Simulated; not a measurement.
**Run report: MgCoSeO, density-of-states calculation (part 1 of 3)**

- system: MgCoSeO (24 atoms in the cell)
- method: DFT PBE, scalar-relativistic, plane waves, PAW, spin-polarised

The structure was built on a prototype by a generator; it need not be a known phase. It belongs to a series of runs on one base structure; here: elements placed on the rock salt lattice at random, relaxed in part. Figures and captions count atoms from 1; the log counts them from 0 in places.

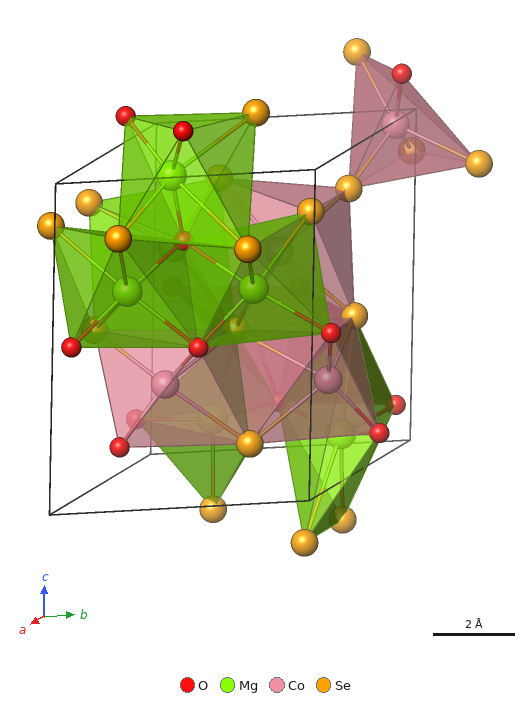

Fig. 1: The structure (polyhedral view of the cell of the calculation, seen slightly off an axis; polyhedra are completed across the faces of the cell). An atom can appear more than once, as a periodic image.

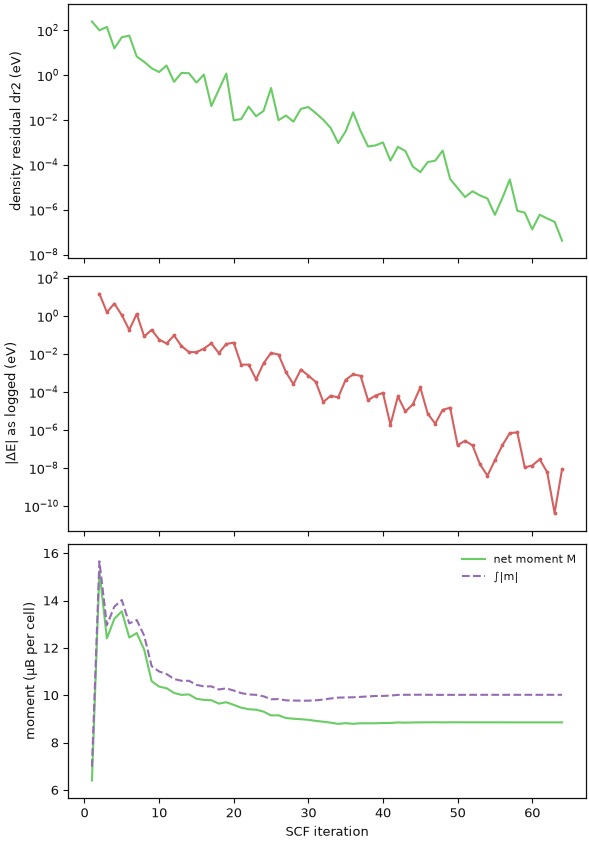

Fig. 2: Convergence of the self-consistent field: density residual dr2, size of the energy change and magnetic moment against the SCF iteration. The residual falls unevenly and jumps up by a factor of two or more 16 times on the way down. The net moment goes from 6.4 to 8.9 μB per cell, with excursions between 6.4 and 15.2 on the way.

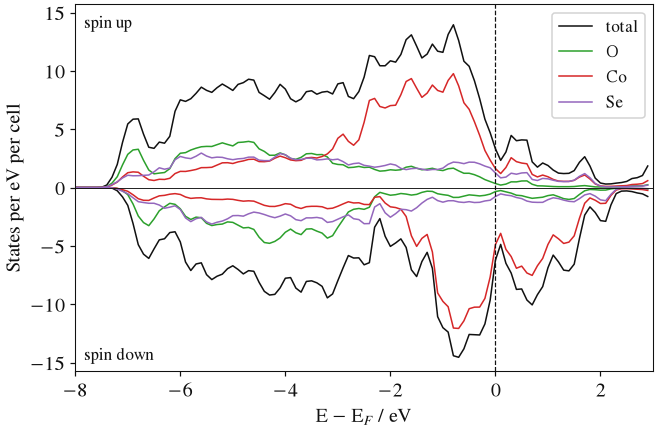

Fig. 3: Density of states (projected on Löwdin-orthogonalised atomic shells), with energies from the Fermi level. There are states at the Fermi level: a metal at this level of theory.

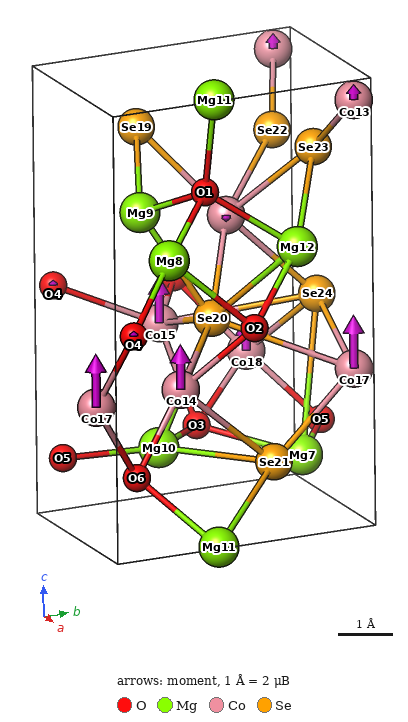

Fig. 4: Magnetic moments of the sites as pink arrows (ball-and-stick view of the cell of the calculation, seen slightly off an axis; atoms are numbered from 1 in the order of the input); small moments hardly show. The run is collinear, so the axis drawn is arbitrary. Site moments: Co17 (2.04 μB); Co15 (1.80 μB); Co14 (1.72 μB); Co18 (1.29 μB); Co13 (0.61 μB); Co16 (−0.28 μB); O4 (0.22 μB), among others. They are counted near the atoms and needn't add up to the moment of the cell.

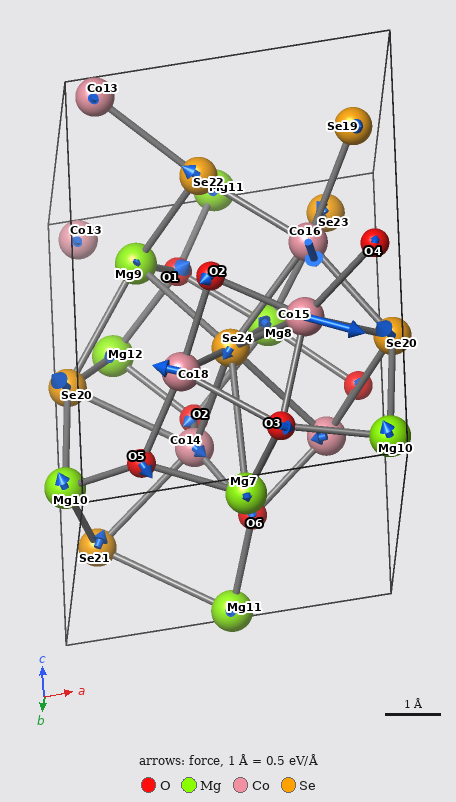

Fig. 5: Forces on the atoms as blue arrows (ball-and-stick view of the cell of the calculation, set on other vectors, seen at an oblique angle; atoms are numbered from 1 in the order of the input). The largest act on Co15 (0.59 eV/Å); Co16 (0.45 eV/Å); Se20 (0.31 eV/Å); Co18 (0.28 eV/Å), among others. The geometry is not a stationary point of this energy.

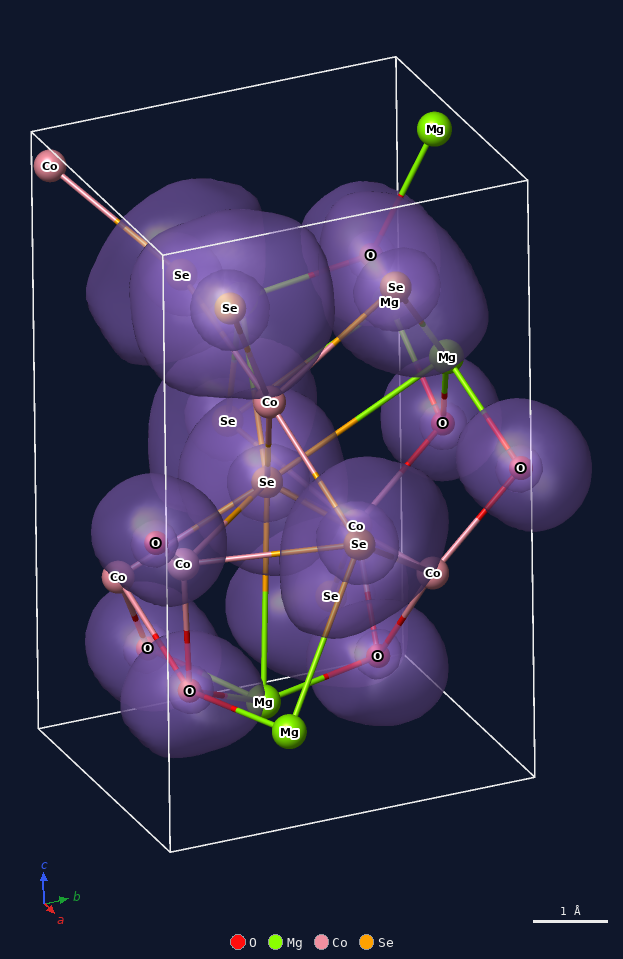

Fig. 6: Isosurface of the ELF at 0.65 (purple), seen slightly off an axis. Only the valence region is drawn (cores and ρ < 0.01 e/Å³ removed). Sticks mark near contacts. The outline is the cell set on symmetry axes. Along the contacts the grid gives the following. Co–O (1.88 Å): the ELF is about 0.20 at the midpoint (a polar contact without a shared pair, in a metal). Mg–O (1.91 Å): the ELF is about 0.35 at the midpoint; a polar contact without a shared pair, in a metal. Core electrons are frozen (PAW), so the fields are smoothed inside the atomic spheres.

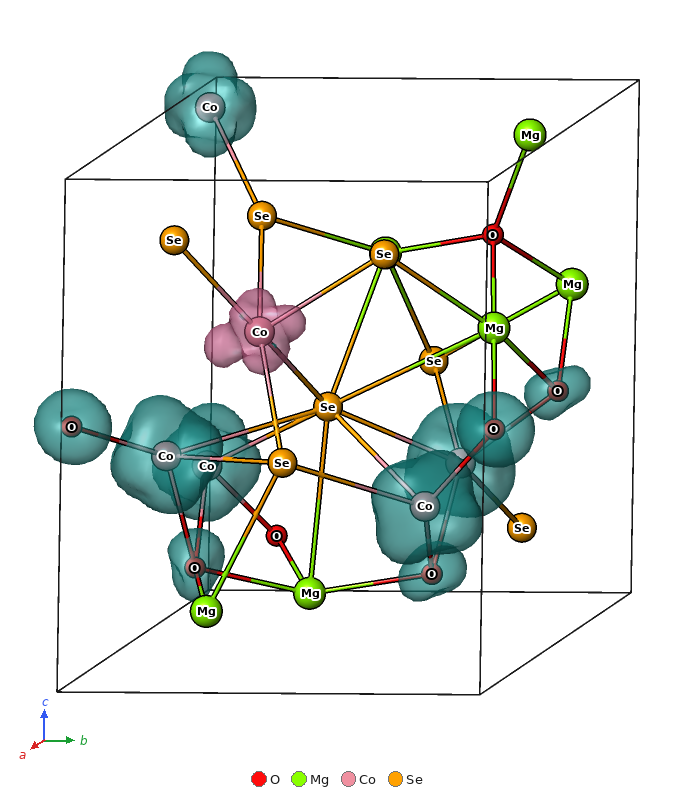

Fig. 7: Isosurfaces of the magnetisation density (up minus down) at +0.08 (teal) and −0.08 e/Å³ (pink), seen slightly off an axis. Sticks mark near contacts. The outline is the cell set on symmetry axes. The cell of the calculation (24 atoms) carries 8.9 μB net.

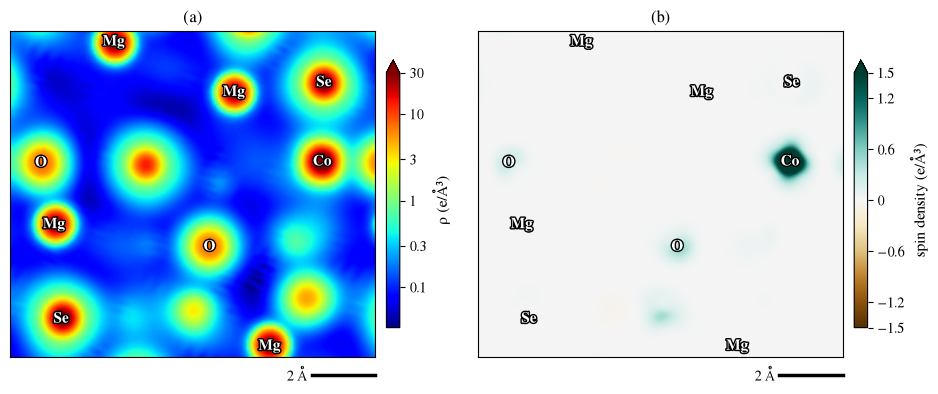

Fig. 8: (a) valence electron density; (b) magnetisation density (up minus down) on the (111) plane of the conventional cell. The section cuts through O, Mg, Co and Se sites. Mg–O (2.00 Å): the density is about 0.42 e/Å³ at the midpoint. Away from the nuclei the density in this plane falls to 0.03 e/Å³ at its lowest. The cell of the calculation (24 atoms) carries 8.9 μB net.

The input and output of the run follow.

## The input
```yaml
crystal:
  lattice:
    - [-4.890506, -4.996439, 0.199423]
    - [0.037061, 4.759955, 4.476064]
    - [-4.706256, 5.011612, -4.764781]
  atoms:
    - { symbol: O, position: [0.7922499553, 0.4177219375, 0.7716175896] }
    - { symbol: O, position: [0.9674243147, 0.5495908712, 0.4762186888] }
    - { symbol: O, position: [0.1909379557, 0.5616216988, 0.1699496487] }
    - { symbol: O, position: [0.9984111544, 0.071927053, 0.5029597737] }
    - { symbol: O, position: [0.2307770824, 0.0303187187, 0.1470437652] }
    - { symbol: O, position: [0.7293637772, 0.1613782723, 0.1479177045] }
    - { symbol: Mg, position: [0.4274523773, 0.897178665, 0.1014282183] }
    - { symbol: Mg, position: [0.8961572067, 0.2440847697, 0.6454174239] }
    - { symbol: Mg, position: [0.4866160951, 0.2594967466, 0.7052264457] }
    - { symbol: Mg, position: [0.3399495399, 0.3682598621, 0.1535160291] }
    - { symbol: Mg, position: [0.922709443, 0.4162464749, 0.993208211] }
    - { symbol: Mg, position: [0.9107461287, 0.7362052817, 0.6358297004] }
    - { symbol: Co, position: [0.0184222255, 0.9276568744, 0.9593327036], spin: 3.0 }
    - { symbol: Co, position: [0.7330794521, 0.3338882195, 0.3308565507], spin: 3.0 }
    - { symbol: Co, position: [0.147928837, 0.4351353047, 0.4042336702], spin: 3.0 }
    - { symbol: Co, position: [0.3762741486, 0.6273862062, 0.6547305351], spin: 3.0 }
    - { symbol: Co, position: [0.7954876363, 0.9865454995, 0.328286178], spin: 3.0 }
    - { symbol: Co, position: [0.1073968883, 0.7826158559, 0.3076796821], spin: 3.0 }
    - { symbol: Se, position: [0.2214326579, 0.3307936146, 0.8604027449] }
    - { symbol: Se, position: [0.5260412619, 0.5210919789, 0.4507270323] }
    - { symbol: Se, position: [0.7721362576, 0.6796241076, 0.1439461523] }
    - { symbol: Se, position: [0.2592218495, 0.8454099064, 0.8135863554] }
    - { symbol: Se, position: [0.6967542434, 0.8683366591, 0.8232701425] }
    - { symbol: Se, position: [0.4545177034, 0.9509522055, 0.4601147808] }
basis:
  ecutwfc: 420
kpoints:
  mp_grid: { grid: [6, 6, 4] }
hamiltonian:
  xc: pbe
scf:
  occupations: { method: gaussian, width: 0.1 }
  lower_state_search: "off"
  n_extra_bands: 21
output:
  forces: true
  stress: true
  eigenvalues: true
  populations: true
  dos:
    method: { smearing: { sigma: 0.1, scheme: gaussian } }
    projected: true
    de: 0.02
  write_density: true
  write_potential: true
  elf: true
  volumetric_format: npy
magnetization:
  spin_polarized: true
```

Command:
```bash
dft run input.yaml --threads 4 --pin off --max-ram 9216MiB --backend cpu --events-out ev --progress --plain --runs-dir out
```

## Output
```
Warning: the band count 168 (scf.n_extra_bands) hosts the net moment |M| = 18.0000 μB (N_el = 294) but caps the reachable moment at 2·n_bands − N_el = 42.0000 μB, below the 188 bands that the automatic rule leaves for it — a moment growing past the seed, or the majority channel's smearing tail, pins there with fewer empty majority states than that count leaves; raise or omit scf.n_extra_bands unless the cap is intended
scf.n_extra_bands = 21 over 147 filled bands (N_el = 294.0): the run solves 168 bands
Engine: dft, x86_64-unknown-linux-gnu
Pseudopotentials: kind: paw
Pseudopotential: O, paw, valence charge 6, recommended cutoff 420 eV (normal), O.paw
Pseudopotential: Mg, paw, valence charge 10, recommended cutoff 420 eV (normal), Mg.paw
Pseudopotential: Co, paw, valence charge 17, recommended cutoff 420 eV (normal), Co.paw
Pseudopotential: Se, paw, valence charge 16, recommended cutoff 420 eV (normal), Se.paw
Functional definition: PBE
  parameter kappa = 0.804
  parameter beta = 0.06672455060314922
  exchange = pbe_x(kappa = kappa, mu = beta*pi^2/3)
  correlation = pbe_c(beta = beta)
Crystal: 24 atoms, lattice volume = 329.497 Å³
Basis set: ecut = 420 eV, 6425 PW (Γ), exchange–correlation on 96×90×120 points (8 copies of the dense FFT grid, shifted against one another)
Bands: 168, of which v1, the nominal top of the filled ones, is band 147 counted from 1 (146 counted from 0)
Symmetry: 1 space group operations
Space group: P1 (ITA 1), of the structure as read, at distance tolerance 6.9e-5 Å
Magnetic group: BNS 1.1 (UNI 1), of the structure as read, at distance tolerance 6.9e-5 Å
k-points: 76 of 144 (time reversal used)
Non-local potential: O, projectors of the file, l = 0: 2, l = 1: 2, l = 2: 1
Non-local potential: Mg, projectors of the file, l = 0: 3, l = 1: 2, l = 2: 1
Non-local potential: Co, projectors of the file, l = 0: 3, l = 1: 2, l = 2: 3, l = 3: 1
Non-local potential: Se, projectors of the file, l = 0: 2, l = 1: 2, l = 2: 3, l = 3: 1
PAW form: soft (Blöchl's): semilocal exchange-correlation on the pseudo side does not see the compensation charge
PAW one-centre angular grid: O, 110 points (default); XC on 64 Gauss nodes
PAW one-centre angular grid: Mg, 110 points (default); XC on 64 Gauss nodes
PAW one-centre angular grid: Co, 590 points (default); XC on 64 Gauss nodes
PAW one-centre angular grid: Se, 590 points (default); XC on 64 Gauss nodes
Initial density: superposition of atomic densities (chi_scale 0.1, normalization cell, long waves kept (reshape's long-wave potential 0.55 eV rms))
Starting moments: Σ|m| = 18 μB on 6 of 24 sites
Initial wavefunctions: pseudopotential atomic-orbital guess
Functional: x = pbe(κ = 0.804, μ = 0.2195149727645171), c = pbe(β = 0.06672455060314922)
```

The PBE single point behind this (24 atoms in its input) took 7.4 min on 4 threads of AMD EPYC 9R45 (Zen 5), with a peak memory of 5.6 GiB. The machine was shared, and the program was a development build.
